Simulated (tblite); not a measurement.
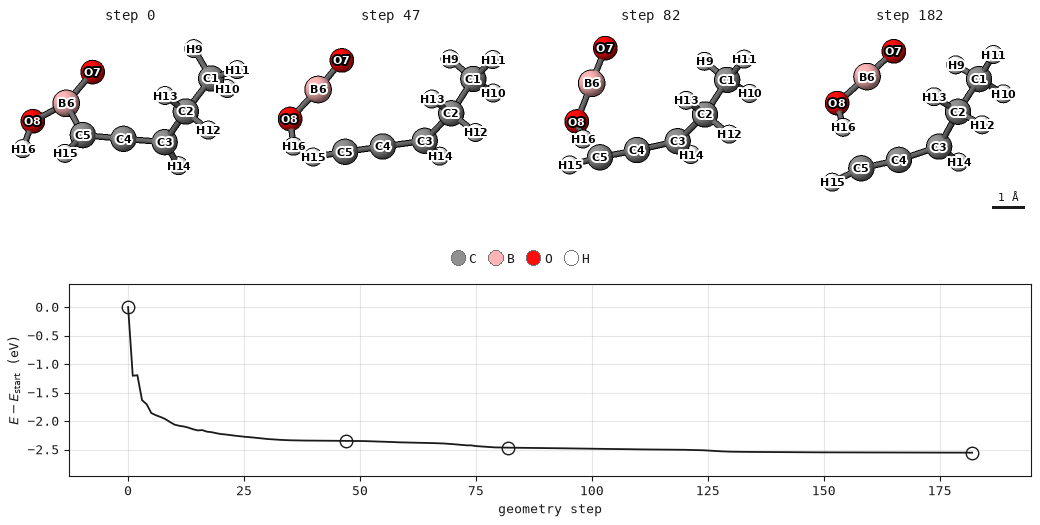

Frames of a relaxation of C5H8BO2 (multiplicity 2), marked on the history of the run. The picture is a ball-and-stick view, seen at a tilt.

All numbers below come from GFN2-xTB geometry optimisation, gas phase (tblite 0.8.0). 

### Describe the path.

The atom that moves furthest after the best rigid fit is H16 (1.68 Å). By element the largest moves are H 1.68 Å, B 1.20 Å, O 1.14 Å, C 1.13 Å. Some distances before and after: C5–B6 1.539 → 3.528 Å, C4–B6 2.408 → 3.418 Å, B6–O7 1.472 → 1.201 Å, B6–O8 1.492 → 1.297 Å. Bonds break, among them: C5–B6 (1.54 → 3.53 Å). Among the angles between lasting bonds that change: O7–B6–O8 112.6° → 178.0°, C4–C5–H15 116.9° → 163.6°, C2–C3–H14 128.1° → 117.9°. Groups turn about C1–C2 by about 25°. After 182 geometry steps the energy has fallen by 2.556 eV. From step 0 to 47: B6 moves most (0.97 Å), energy −2.349 eV. From step 47 to 82: H16 moves most (1.14 Å), energy −0.119 eV. From step 82 to 182: O7 moves most (0.91 Å), energy −0.088 eV.

Timing: the GFN2-xTB geometry optimisation behind this (16 atoms in its input) took 1.1 s (wall time) on one thread of AMD EPYC 7R43, with a peak memory of 0.18 GiB. The host was shared with other jobs, which can slow a run.
